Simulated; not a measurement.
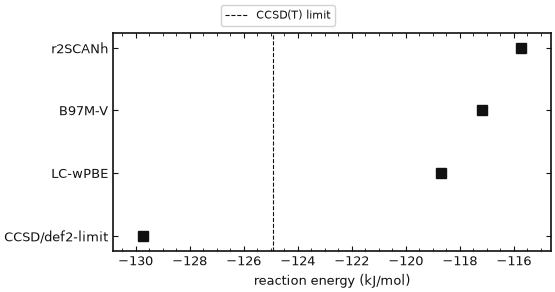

Electronic reaction energy of AlSiH₅SO (O[SiH]([AlH2])S) + AlH₃S ([AlH2][SH]) → Al₂H₄S ([AlH2][S][AlH2]) + SiH₄SO (O[SiH2]S) (SMILES in brackets) at several levels (functionals in def2-TZVPP unless a basis is named), isolated molecules at PBE0-D4 triple-zeta geometries, minima by their frequencies, no zero-point or thermal terms. The line is frozen-core CCSD(T) at the basis limit (MP2 extrapolated from triple and quadruple zeta, plus CCSD(T) less MP2 in a smaller set). No dispersion term is added to r2SCANh and LC-wPBE.

### What do zero-point energy and temperature add?

Zero-point change 1.8 kJ/mol; at 298.15 K and 1 bar the CCSD(T) limit plus thermal terms gives an enthalpy of reaction of −123.3 and a free energy of −124.7 kJ/mol (harmonic PBE0-D4 modes, ideal gas).

### What range do the values span, the line included?

From −129.7 kJ/mol (CCSD/def2-limit) to −115.7 kJ/mol (r2SCANh).
